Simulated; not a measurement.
# Single-point calculation of C2H6ClGeN (charge +1)

System: C2H6ClGeN, charge +1, multiplicity 2.
Method: UKS M06-2X/STO-3G.

The geometry comes from this level: PBE0-D4/def2-TZVP.

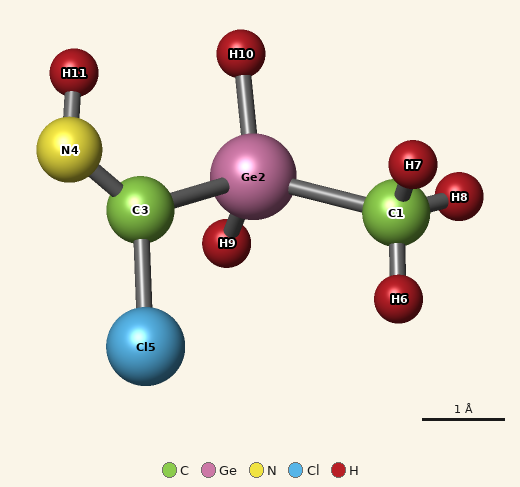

**Figure 1.** The structure as given in the input (ball-and-stick view, seen at a tilt; atoms are numbered from 1 in the order of the input). Sticks mark near contacts. Bond lengths as drawn: C–Cl 1.76 Å, C–Ge 1.94 to 1.98 Å, C–H 1.09 Å, C–N 1.25 Å, Ge–H 1.54 Å and H–N 1.02 Å.

## The input
```yaml
crystal:
  periodic: [false, false, false]
  atoms:
    - {symbol: C, position_ang: [-1.275102, 0.321332, -1.123364]}
    - {symbol: Ge, position_ang: [0.134100, -0.722282, -0.283478]}
    - {symbol: C, position_ang: [1.114756, 0.414704, 1.006405]}
    - {symbol: N, position_ang: [1.323938, 0.245133, 2.227596]}
    - {symbol: Cl, position_ang: [1.756875, 1.878246, 0.264047]}
    - {symbol: H, position_ang: [-0.837719, 1.181171, -1.631058]}
    - {symbol: H, position_ang: [-1.981262, 0.675343, -0.372014]}
    - {symbol: H, position_ang: [-1.809916, -0.287608, -1.853132]}
    - {symbol: H, position_ang: [1.151786, -1.238802, -1.312020]}
    - {symbol: H, position_ang: [-0.419712, -1.895053, 0.550122]}
    - {symbol: H, position_ang: [0.907656, -0.629085, 2.547696]}
basis:
  gaussian: {orbitals: STO-3G}
total_charge: 1
magnetization: {spin_polarized: true, initial_magnetization: 1}
hamiltonian: {xc: {name: M06-2X}}
accuracy: high
```

Launch command:
```bash
dft run in.yaml --threads 4 --pin off --events-out ev --progress --plain --max-ram 10444MiB
```

## The program's output
```
Error: YAML parse error: error: line 19 column 19: hamiltonian.xc: no functional is named "M06-2X"; the names, which are not case-sensitive, are SVWN5, SPW92, PBE, PBE0, PBEsol, revPBE, revPBE0, RPBE, rPW86-PBE, HSE06, wPBEh, LC-wPBE, HISS, HF, BLYP, B3LYP, B3LYP5, BHLYP, CAM-B3LYP, r2SCAN, r2SCANh, r2SCAN0, r2SCAN50, B97, wB97, wB97X, wB97X-V, B97M-V, wB97M-V, B2PLYP, B2GP-PLYP, PBE0-DH, PBE-QIDH
  --> <input>:19:19
   |
17 | total_charge: 1
18 | magnetization: {spin_polarized: true, initial_magnetization: 1}
19 | hamiltonian: {xc: {name: M06-2X}}
   |                   ^ hamiltonian.xc: no functional is named "M06-2X"; the names, which are not case-sensitive, are SVWN5, SPW92, PBE, PBE0, PBEsol, revPBE, revPBE0, RPBE, rPW86-PBE, HSE06, wPBEh, LC-wPBE, HISS, HF, BLYP, B3LYP, B3LYP5, BHLYP, CAM-B3LYP, r2SCAN, r2SCANh, r2SCAN0, r2SCAN50, B97, wB97, wB97X, wB97X-V, B97M-V, wB97M-V, B2PLYP, B2GP-PLYP, PBE0-DH, PBE-QIDH
20 | accuracy: high
   |
```

## Outcome

- outcome: refused by the program
- hardware: 4 threads of Arm Neoverse V2, 23 GiB of memory available, shared host

## Diagnosis

A setting was made wrong on purpose: method. The program refused the input: “YAML parse error: error: line 19 column 19: hamiltonian.xc: no functional is named "M06-2X" …”

Run time: the run behind this (11 atoms in its input) lasted 0.05 s of wall time on 4 threads of Arm Neoverse V2. The machine was shared, and the program was a development build.
